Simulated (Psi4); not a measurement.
**Single-point calculation of CH₄OSi**

System: CH₄OSi.
Method: HF/3-21G, RHF (Psi4 1.11).

The geometry comes from this level: PBE0-D4/def2-TZVP.

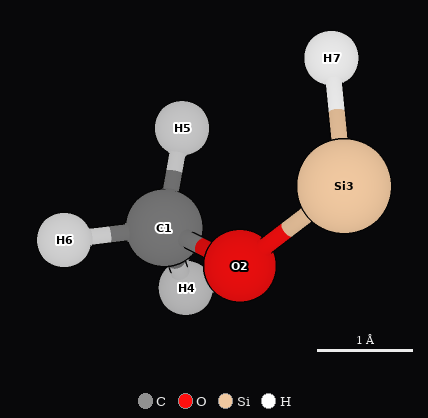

Fig. 1: The structure as given in the input (ball-and-stick view, seen at a tilt; atoms are numbered from 1 in the order of the input). Bond lengths as drawn: C–H 1.09 to 1.10 Å, C–O 1.41 Å, H–Si 1.55 Å and O–Si 1.64 Å.

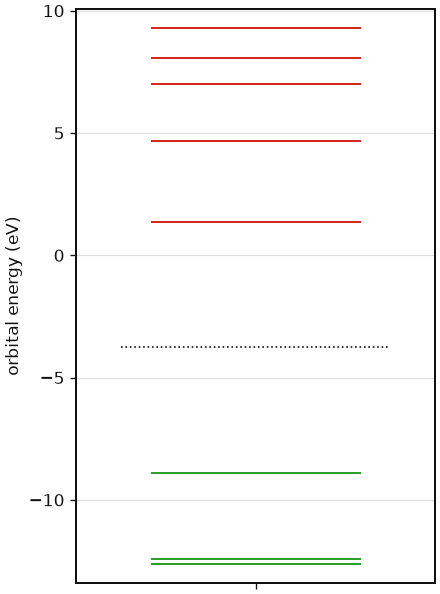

Fig. 2: Orbital energies near the frontier; the dotted line parts filled from empty levels, and levels within 0.02 eV of each other stand side by side. Highest filled −8.89 eV, lowest empty 1.36 eV, 10.25 eV apart.

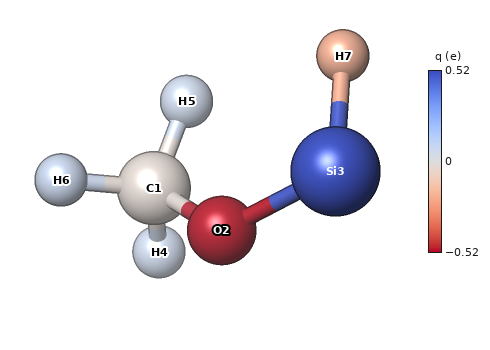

Fig. 3: Löwdin charges, as the colour of each atom (ball-and-stick view, seen at a tilt; atoms are numbered from 1 in the order of the input). By element: C −0.03, O −0.50, Si +0.50 and H −0.20 to +0.08 e.

The input and output of the run follow.

Input (ch4osi.in):
```
memory 1600 MB

molecule geom {
  C     -0.512400     0.485500    -0.338500
  O     -0.443200    -0.446500     0.717600
  Si     0.796900    -1.387300     1.229900
  H     -1.296400     0.180800    -1.035500
  H      0.443800     0.547500    -0.868700
  H     -0.769300     1.467500     0.065400
  H      1.841700    -0.915600     0.184100
  symmetry c1
}

set {
  basis 3-21G
  reference rhf
  puream true
  e_convergence 1e-09
  d_convergence 1e-08
  scf_type pk
}

E, wfn = energy('hf', return_wfn=True)
oeprop(wfn, 'LOWDIN_CHARGES', 'DIPOLE', 'MAYER_INDICES')
```

Command:
```bash
psi4 -n 1 ch4osi.in ch4osi.out
```

The program's output:
```
Psi4 1.11 release

   => Loading Basis Set <=

    Name: 3-21G
    Role: ORBITAL
    Keyword: BASIS

         ---------------------------------------------------------
                                   SCF
                              RHF Reference
                        1 Threads,   1525 MiB Core
         ---------------------------------------------------------

  ==> Geometry <==

    Molecular point group: c1
    Full point group: C1

    Geometry (in Angstrom), charge = 0, multiplicity = 1:

       Center              X                  Y                   Z               Mass
    ------------   -----------------  -----------------  -----------------  -----------------
         C           -0.667035013097     1.132764478532    -1.007750371504    12.000000000000
         O           -0.597835013097     0.200764478532     0.048349628496    15.994914619570
         SI           0.642264986903    -0.740035521468     0.560649628496    27.976926534650
         H           -1.451035013097     0.828064478532    -1.704750371504     1.007825032230
         H            0.289164986903     1.194764478532    -1.537950371504     1.007825032230
         H           -0.923935013097     2.114764478532    -0.603850371504     1.007825032230
         H            1.687064986903    -0.268335521468    -0.485150371504     1.007825032230

  Running in c1 symmetry.

  Rotational constants: A =      1.64706  B =      0.19858  C =      0.18332 [cm^-1]
  Rotational constants: A =  49377.58223  B =   5953.28819  C =   5495.89661 [MHz]
  Nuclear repulsion =  101.069904478392957

  Charge       = 0
  Multiplicity = 1
  Electrons    = 32
  Nalpha       = 16
  Nbeta        = 16

  ==> Algorithm <==

  SCF Algorithm Type is PK.
  DIIS enabled.
  MOM disabled.
  Fractional occupation disabled.
  Guess Type is SAD.
  Energy threshold   = 1.00e-09
  Density threshold  = 1.00e-08
  Integral threshold = 1.00e-12

  ==> Primary Basis <==

  Basis Set: 3-21G
    Blend: 3-21G
    Number of shells: 25
    Number of basis functions: 39
    Number of Cartesian functions: 39
    Spherical Harmonics?: true
    Max angular momentum: 1

  ==> Integral Setup <==

  Using in-core PK algorithm.
   Calculation information:
      Number of atoms:                   7
      Number of AO shells:              25
      Number of primitives:             45
      Number of atomic orbitals:        39
      Number of basis functions:        39

      Integral cutoff                 1.00e-12
      Number of threads:                 1

  Performing in-core PK
  Using 609180 doubles for integral storage.
  We computed 49083 shell quartets total.
  Whereas there are 52975 unique shell quartets.

  ==> DiskJK: Disk-Based J/K Matrices <==

    J tasked:                  Yes
    K tasked:                  Yes
    wK tasked:                  No
    Memory [MiB]:             1144
    Schwarz Cutoff:          1E-12

  Minimum eigenvalue in the overlap matrix is 3.0263290453E-02.
  Reciprocal condition number of the overlap matrix is 7.4568910893E-03.
    Using symmetric orthogonalization.

  ==> Pre-Iterations <==

  SCF Guess: Superposition of Atomic Densities via on-the-fly atomic UHF (no occupation information).

   -------------------------
    Irrep   Nso     Nmo
   -------------------------
     A         39      39
   -------------------------
    Total      39      39
   -------------------------

  ==> Iterations <==

                        Total Energy        Delta E     RMS |[F,P]|

   @RHF iter SAD:  -400.87165684543174   -4.00872e+02   0.00000e+00
   @RHF iter   1:  -401.76808816323546   -8.96431e-01   7.49990e-03 DIIS/ADIIS
   @RHF iter   2:  -401.79738774654658   -2.92996e-02   4.64164e-03 DIIS/ADIIS
   @RHF iter   3:  -401.80864725524765   -1.12595e-02   7.28030e-04 DIIS/ADIIS
   @RHF iter   4:  -401.80909346202776   -4.46207e-04   6.74165e-05 DIIS
   @RHF iter   5:  -401.80910001857671   -6.55655e-06   2.29360e-05 DIIS
   @RHF iter   6:  -401.80910064663993   -6.28063e-07   4.86895e-06 DIIS
   @RHF iter   7:  -401.80910070816981   -6.15299e-08   1.51668e-06 DIIS
   @RHF iter   8:  -401.80910071451672   -6.34691e-09   3.58736e-07 DIIS
   @RHF iter   9:  -401.80910071483311   -3.16390e-10   7.87014e-08 DIIS
   @RHF iter  10:  -401.80910071485306   -1.99520e-11   1.59059e-08 DIIS
   @RHF iter  11:  -401.80910071485374   -6.82121e-13   2.00560e-09 DIIS
  Energy and wave function converged.

  ==> Post-Iterations <==

    Orbital Energies [Eh]
    ---------------------

    Doubly Occupied:

       1A    -68.324520     2A    -20.460564     3A    -11.228961
       4A     -6.125983     5A     -4.218312     6A     -4.217699
       7A     -4.216341     8A     -1.359026     9A     -0.941919
      10A     -0.711648    11A     -0.632474    12A     -0.629533
      13A     -0.552651    14A     -0.463338    15A     -0.456917
      16A     -0.326656

    Virtual:

      17A      0.049822    18A      0.172075    19A      0.257427
      20A      0.296148    21A      0.341140    22A      0.344546
      23A      0.398229    24A      0.458219    25A      0.514126
      26A      0.521826    27A      0.669042    28A      0.964794
      29A      0.965308    30A      0.999040    31A      1.281273
      32A      1.300134    33A      1.303398    34A      1.371669
      35A      1.884495    36A      1.891758    37A      1.961983
      38A      2.249008    39A      3.298436

    Final Occupation by Irrep:
              A
    DOCC [    16 ]
    NA   [    16 ]
    NB   [    16 ]

  @RHF Final Energy:  -401.80910071485374

   => Energetics <=

    Nuclear Repulsion Energy =            101.0699044783929565
    One-Electron Energy =                -756.0249266548712512
    Two-Electron Energy =                 253.1459214616245674
    Total Energy =                       -401.8091007148537983

Computation Completed

Properties will be evaluated at   0.000000,   0.000000,   0.000000 [a0]

Properties computed using the SCF density matrix

 Multipole Moments:

 ------------------------------------------------------------------------------------
     Multipole            Electronic (a.u.)      Nuclear  (a.u.)        Total (a.u.)
 ------------------------------------------------------------------------------------

 L = 1.  Multiply by 2.5417464519 to convert [e a0] to [Debye]
 Dipole X            :          0.4584817           -0.3626770            0.0958047
 Dipole Y            :         -3.1128185            3.6121422            0.4993236
 Dipole Z            :          3.4196359           -4.0483827           -0.6287468
 Magnitude           :                                                    0.8085946

 ------------------------------------------------------------------------------------

	total time  =          0 seconds =       0.00 minutes

Properties will be evaluated at   0.000000,   0.000000,   0.000000 [a0]
OEProp: No title given, name of density matrix used for the following properties is 'SCF density'

 Multipole Moments:

 ------------------------------------------------------------------------------------
     Multipole            Electronic (a.u.)      Nuclear  (a.u.)        Total (a.u.)
 ------------------------------------------------------------------------------------

 L = 1.  Multiply by 2.5417464519 to convert [e a0] to [Debye]
 Dipole X            :          0.4584817           -0.3626770            0.0958047
 Dipole Y            :         -3.1128185            3.6121422            0.4993236
 Dipole Z            :          3.4196359           -4.0483827           -0.6287468
 Magnitude           :                                                    0.8085946

 ------------------------------------------------------------------------------------
  Lowdin Charges: (a.u.)
   Center  Symbol    Alpha    Beta     Spin     Total
       1     C     3.01601  3.01601  0.00000 -0.03202
       2     O     4.24941  4.24941  0.00000 -0.49882
       3    SI     6.75246  6.75246  0.00000  0.49509
       4     H     0.45917  0.45917  0.00000  0.08165
       5     H     0.46247  0.46247  0.00000  0.07506
       6     H     0.45921  0.45921  0.00000  0.08159
       7     H     0.60127  0.60127  0.00000 -0.20255

  Total alpha = 16.00000, Total beta = 16.00000, Total charge = -0.00000

  Mayer Bond Indices:

  Irrep: 1 Size: 7 x 7

                 1                   2                   3                   4                   5

    1     0.00000000000000     0.80433215920759     0.01222650596570     0.91079463674592     0.90365782931718
    2     0.80433215920759     0.00000000000000     0.83068725091533     0.00161377017836     0.01543231776678
    3     0.01222650596570     0.83068725091533     0.00000000000000     0.00806481794420    -0.00445936781909
    4     0.91079463674592     0.00161377017836     0.00806481794420     0.00000000000000    -0.00413566145093
    5     0.90365782931718     0.01543231776678    -0.00445936781909    -0.00413566145093     0.00000000000000
    6     0.91080426720505     0.00162852955297     0.00806479310745    -0.00586928406121    -0.00413149168315
    7    -0.00437718433757     0.01815824790006     0.84830778727025    -0.00007192117806     0.01165749175767

                 6                   7

    1     0.91080426720505    -0.00437718433757
    2     0.00162852955297     0.01815824790006
    3     0.00806479310745     0.84830778727025
    4    -0.00586928406121    -0.00007192117806
    5    -0.00413149168315     0.01165749175767
    6     0.00000000000000    -0.00007468651590
    7    -0.00007468651590     0.00000000000000

  Atomic Valences:

 #  #
 Irrep: 1
      1:    3.537438214103866
      2:    1.671852275521079
      3:    1.702891787383849
      4:    0.910396358178283
      5:    0.918021117888462
      6:    0.910422127605205
      7:    0.873599734896441

    Psi4 run time: 0:00:00.51
```

Key numbers:

| quantity | value |
| --- | --- |
| outcome | converged |
| total energy | −401.809101 hartree |
| basis functions | 39 |
| HOMO | −8.89 eV |
| LUMO | 1.36 eV |
| dipole moment | 2.06 D |
| hardware | 1 thread of Intel Xeon (Granite Rapids), 64 GiB of memory available, shared host |
| wall time | 1.2 s |
| peak memory | 0.18 GiB |
